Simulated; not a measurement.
**C5H9FSi2: density, localisation and related maps**

The calculation's input:

```
crystal:
  periodic: [false, false, false]
  atoms:
    - {symbol: C, position_ang: [-1.202289, -0.544929, -2.338742]}
    - {symbol: C, position_ang: [-0.620270, 0.031405, -1.135245]}
    - {symbol: C, position_ang: [-0.134732, 0.516213, -0.126432]}
    - {symbol: C, position_ang: [0.807951, -0.025567, 2.836041]}
    - {symbol: C, position_ang: [2.529582, 1.408531, 1.309108]}
    - {symbol: F, position_ang: [3.672679, -0.740685, 2.986936]}
    - {symbol: Si, position_ang: [0.627931, 1.204284, 1.380640]}
    - {symbol: Si, position_ang: [2.615973, 0.506454, 2.966794]}
    - {symbol: H, position_ang: [-2.200148, -0.966252, -2.133629]}
    - {symbol: H, position_ang: [-1.313338, 0.216006, -3.128635]}
    - {symbol: H, position_ang: [-0.569167, -1.354896, -2.736721]}
    - {symbol: H, position_ang: [-0.066856, 2.460370, 1.777511]}
    - {symbol: H, position_ang: [0.727199, -1.063666, 2.470162]}
    - {symbol: H, position_ang: [0.152054, 0.086097, 3.711005]}
    - {symbol: H, position_ang: [2.938573, 1.365973, 4.137918]}
    - {symbol: H, position_ang: [2.953325, 2.419400, 1.226384]}
    - {symbol: H, position_ang: [2.949409, 0.787333, 0.499205]}
basis:
  gaussian: {orbitals: def2-SVPD}
hamiltonian: {xc: {name: PBE0}}
output: {forces: true, orbitals: {seedname: orbitals}}
```

Launched as:

```sh
dft run input.yaml --threads 4 --pin off --max-ram 7830MiB --events-out events.jsonl --progress --plain --runs-dir runs
```

Geometry: B3LYP-D3(BJ)/def2-SVP.

Theory: isolated molecule in a Gaussian basis; Kohn-Sham density functional theory, functional PBE0.

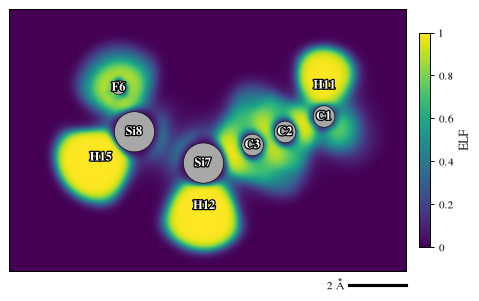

Figure 1. Electron localisation function on the plane of atoms F6, Si8 and H15. Grey discs cover the atomic cores.

Question: Interpret the plot.

Answer:
- The section cuts through C, F, Si and H sites.
- C–C (1.22 Å): the ELF peaks at about 0.85 between the atoms (a short, multiple covalent bond).
- Si–F (1.63 Å): the ELF peaks at about 0.85 in the valence shell of F, 0.6 Å from its nucleus, and is about 0.50 at the midpoint.
- C–Si (1.82 Å): the ELF peaks at about 0.95 between the atoms (a covalent bond).
- C–H (1.10 Å): the ELF climbs to about 1 towards the hydrogen, as it does in any bond to H; a covalent bond by its length.
- Si–H (1.49 Å): the ELF climbs to about 1 towards the hydrogen.

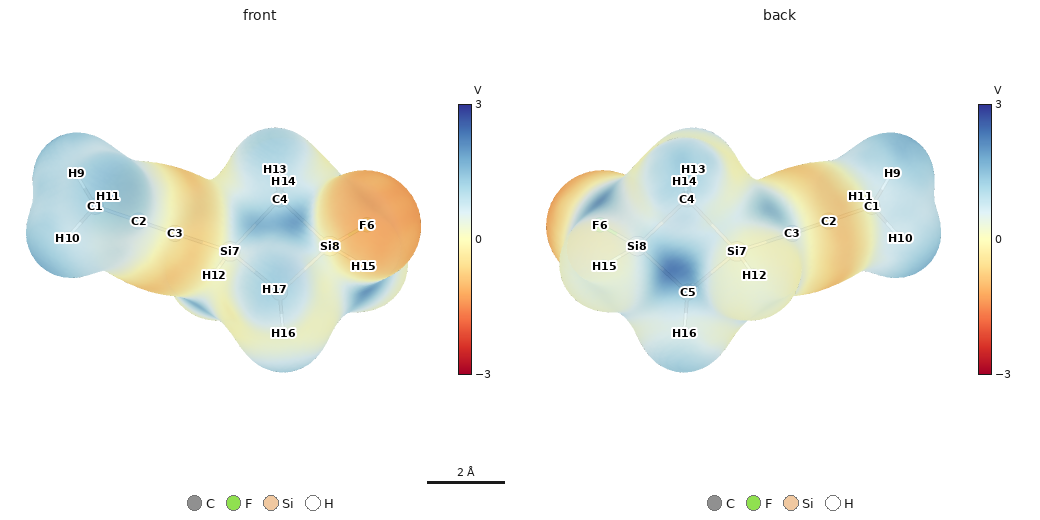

Figure 2. The molecular electrostatic potential painted on the density surface at 0.004 e/bohr³, seen from the front and from behind; red is negative and blue positive.

Question: Where is the surface potential most negative and most positive?

Answer: The most negative region (about −1.3 V, or −30 kcal/mol for a unit charge) lies over F6, the most positive (about +2.1 V, or +48 kcal/mol for a unit charge) over Si7 and Si8.

Question: What dipole moment does the calculation give?

Answer: Its dipole moment is 2.62 D.

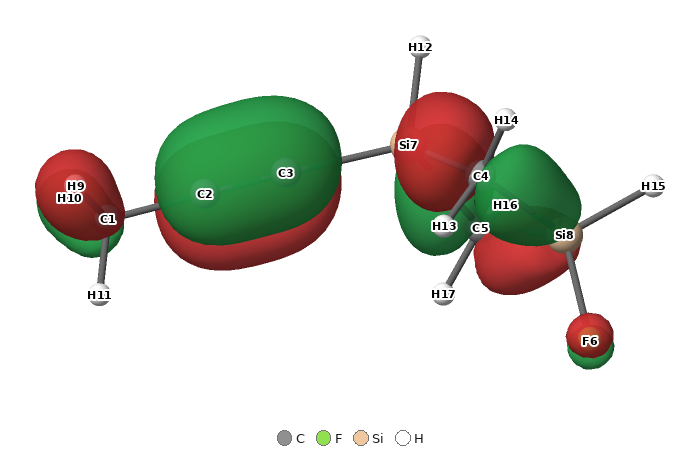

Figure 3. The HOMO−1 at ±0.1 Å⁻³ᐟ² (green and red are the two phases), seen from one side.

Question: Where does this orbital lie, and at what energy?

Answer: By Hirshfeld shares it lies mainly on C3 (about 30 %), C2 (about 30 %), C4 (about 10 %), C5 (about 10 %) and Si7 (about 10 %). Its energy is −7.64 eV.

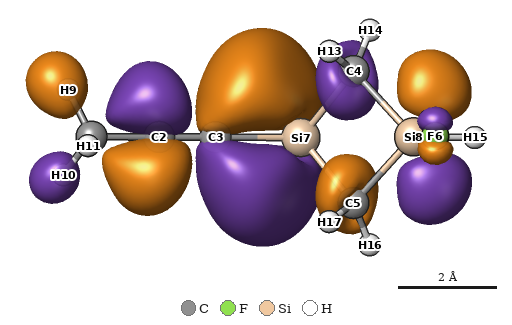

Figure 4. The LUMO at ±0.08 Å⁻³ᐟ² (orange and purple are the two phases), seen across its widest extent.

Question: Describe this orbital and give its energy.

Answer: Its weight (Hirshfeld) is mainly on Si7 (about 25 %), C2 (about 20 %), C3 (about 15 %) and Si8 (about 10 %). Its energy is −0.26 eV.

Run time: the run behind this (17 atoms in its input) needed 8.7 s of wall time on 4 threads of Arm Neoverse V1. The host was shared, and the program was a development build.
